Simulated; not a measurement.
# Calculations on C₂H₃S₂

**1. Relaxation**

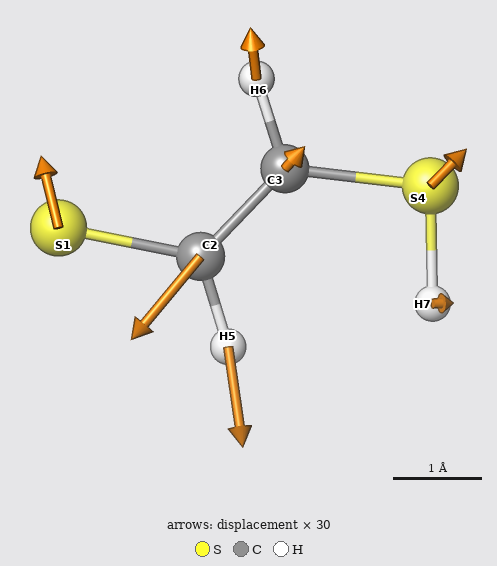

A relaxation of C2H3S2 (charge +1). The starting structure is drawn; orange arrows show the displacements, 30 times their true length. The two geometries are superimposed by the best rigid fit.

The picture is a ball-and-stick view, seen face on.

The run was meant to prepare an end point of a later path (torsion) calculation, from a guessed geometry; whether the relaxed structure still is that end point isn't judged here.

Method: RKS revPBE-D4/6-31G* in the program. Settings: no spin polarisation; force threshold 0.015 eV/Å; at most 40 steps.

> What did the optimiser do to the structure, and how much energy did it gain?

C2 moves most after the best rigid fit: 0.042 Å. Largest moves by element: C 0.042 Å, H 0.039 Å, S 0.029 Å. Near-neighbour distances that change, for instance: C2–C3 1.393 → 1.446 Å, C2–H5 1.087 → 1.102 Å, C3–H6 1.085 → 1.099 Å, S4–H7 1.354 → 1.368 Å. Among the angles between lasting bonds that change: S1–C2–H5 118.4° → 122.0°, S1–C2–C3 122.2° → 119.9°. After 5 accepted moves (6 points after the start) the energy has fallen by 0.067 eV. The largest force component goes from 1.8 to 0.0044 eV/Å. The line search rejected the trial step at point 4 of the run, counted from 0.

**2. Relaxation**

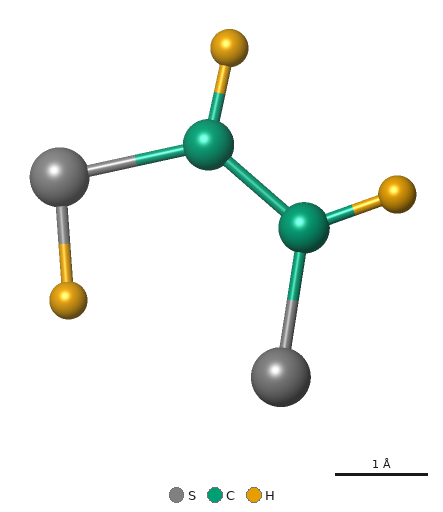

C2H3S2 (charge +1), before the relaxation. Style: ball-and-stick. Shown face on.

The run was meant to prepare an end point of a later path (torsion) calculation, from a guessed geometry; whether the relaxed structure still is that end point isn't judged here.

Level of theory: RKS revPBE-D4/6-31G*.

Input file:
```yaml
crystal:
  periodic: [false, false, false]
  atoms:
    - { symbol: S, position_ang: [0.03026, -2.0557, 1.27378] }
    - { symbol: C, position_ang: [-0.21195, -0.83112, 0.18523] }
    - { symbol: C, position_ang: [0.39277, 0.41568, 0.32393] }
    - { symbol: S, position_ang: [1.42737, 0.8982, 1.54799] }
    - { symbol: H, position_ang: [-0.86923, -1.01443, -0.66054] }
    - { symbol: H, position_ang: [0.19518, 1.17915, -0.42089] }
    - { symbol: H, position_ang: [1.43911, -0.25824, 2.25154] }
total_charge: 1
basis:
  gaussian: { orbitals: "6-31G*" }
hamiltonian:
  xc: revpbe
  dispersion: d4
relax:
  f_tol: 0.015
  max_steps: 40
```

Command:
```bash
dft run input.yaml --threads 1 --pin off --max-ram 2048MiB --backend cpu --events-out ev --progress --plain --runs-dir out
```

Q: Where does the relaxation end?

A: The atom that moves furthest after the best rigid fit is H7 (0.12 Å). By element the largest moves are H 0.12 Å, C 0.06 Å, S 0.05 Å. Some distances before and after: C2–C3 1.393 → 1.474 Å, S4–H7 1.354 → 1.402 Å, C3–H6 1.085 → 1.098 Å, S1–C2 1.656 → 1.643 Å. Among the angles between lasting bonds that change: C3–S4–H7 98.0° → 91.6°, C3–C2–H5 119.4° → 114.8°, S1–C2–H5 118.4° → 121.3°. The energy falls by 16.1 kJ/mol in 5 accepted moves (6 points after the start). Largest force component: 2.4 eV/Å at the start, 0.012 eV/Å at the end. The line search rejected the trial step at point 4 of the run, counted from 0.

The structure at the end:

```xyz
7

S     0.0374   -2.0888    1.3037
C    -0.2028   -0.8727    0.2254
C     0.4181    0.4592    0.3356
S     1.4480    0.9425    1.5483
H    -0.8559   -1.0054   -0.6491
H     0.1950    1.2079   -0.4366
H     1.3636   -0.3092    2.1737
```

After the run, drawn alike:

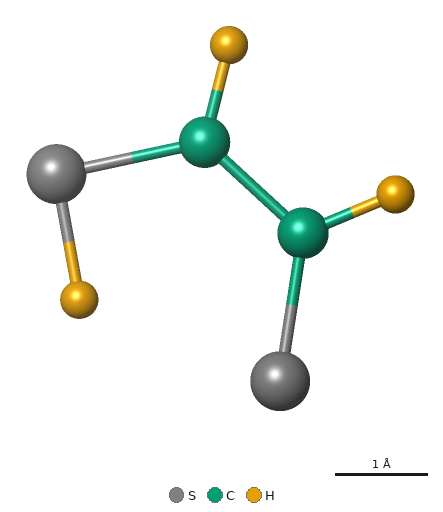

**3. Path**

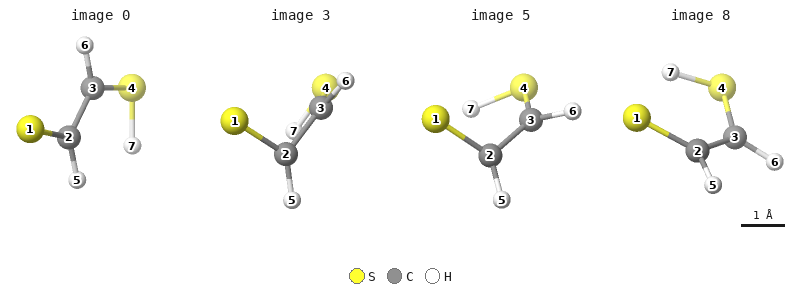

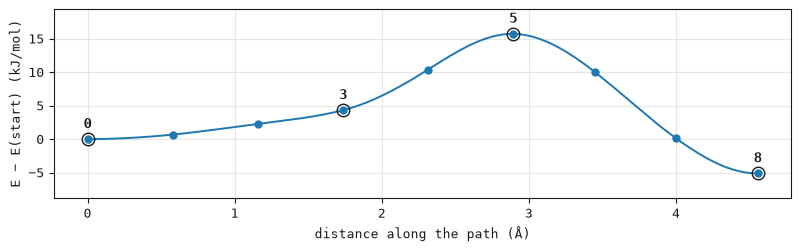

A search for the minimum-energy path of C₂H₃S₂ (charge +1) by the nudged elastic band. Images are numbered from 0 (start) to 8 (end). The picture is a ball-and-stick view, seen from a free direction.

The calculation used RKS revPBE-D4/6-31G* in the program. Set-up: 7 movable images; climbing image; force threshold 0.03 eV/Å; iteration limit 60; starting path through a guess of the saddle point.

**What happens along the path, and what is the barrier?**

The motion is a rotation about the C2–C3 bond by about 180°. No bond forms or breaks between the ends. Bond angles that change up to the highest image, for instance: S1–C2–C3 119.9° → 112.6°, S1–C2–H5 122.0° → 126.3°. The energy climbs by 15.7 kJ/mol to image 5 and then falls by 20.8 kJ/mol, so the end point sits at −5.1 kJ/mol. The band converged in 13 iterations, with a climbing image at the top. At the top, the vibrational analysis gives one imaginary mode (199i cm⁻¹), as a transition state must have.

The run took 3 min on 1 thread of Arm Neoverse V2, with other jobs on the host, peak memory 0.14 GiB.
